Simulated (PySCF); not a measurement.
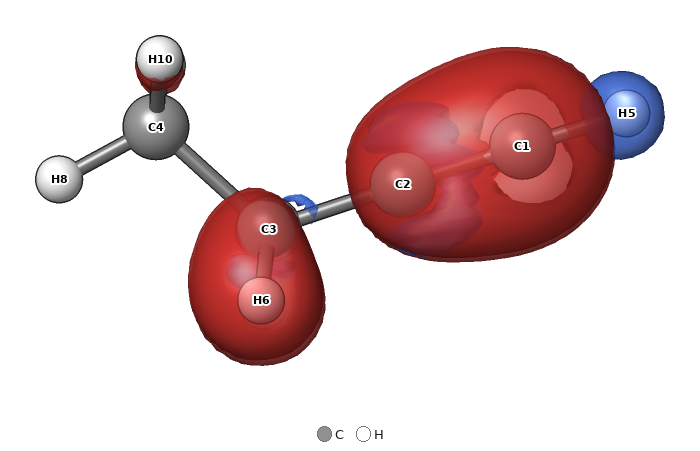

*C$_{4}$H$_{6}$ (SMILES [CH]=[C+]CC) (charge +1, doublet). Isosurfaces of the spin density (α minus β) at +0.015 (red) and −0.015 e/Å³ (blue), seen across its widest extent.*

Geometry: PBE0-D3(BJ)/ma-def2-SVP.

Theory: DFT single point, gas phase, functional PBE0 in PySCF.

```yaml
atoms:
  - { symbol: C, position_ang: [2.3508, 0.0502, 0.0634] }
  - { symbol: C, position_ang: [1.1292, -0.2108, 0.1178] }
  - { symbol: C, position_ang: [-0.2439, -0.5212, 0.1848] }
  - { symbol: C, position_ang: [-1.2621, 0.5136, -0.2560] }
  - { symbol: H, position_ang: [3.4126, 0.2743, 0.0173] }
  - { symbol: H, position_ang: [-0.4102, -0.8975, 1.2305] }
  - { symbol: H, position_ang: [-0.3492, -1.5076, -0.3429] }
  - { symbol: H, position_ang: [-2.2717, 0.1012, -0.1343] }
  - { symbol: H, position_ang: [-1.1201, 0.7852, -1.3126] }
  - { symbol: H, position_ang: [-1.1830, 1.4304, 0.3470] }
```

Where is the unpaired spin?

The unpaired spin (1 electron) lies mostly on C1 (about 0.5), C2 (about 0.3) and C3 (about 0.1), in electrons by Hirshfeld's partition.

Cost: the PySCF run behind this (10 atoms in its input) took 24 s of wall time on one thread of Arm Neoverse N1, with a peak memory of 0.58 GiB. The host was shared with other jobs.
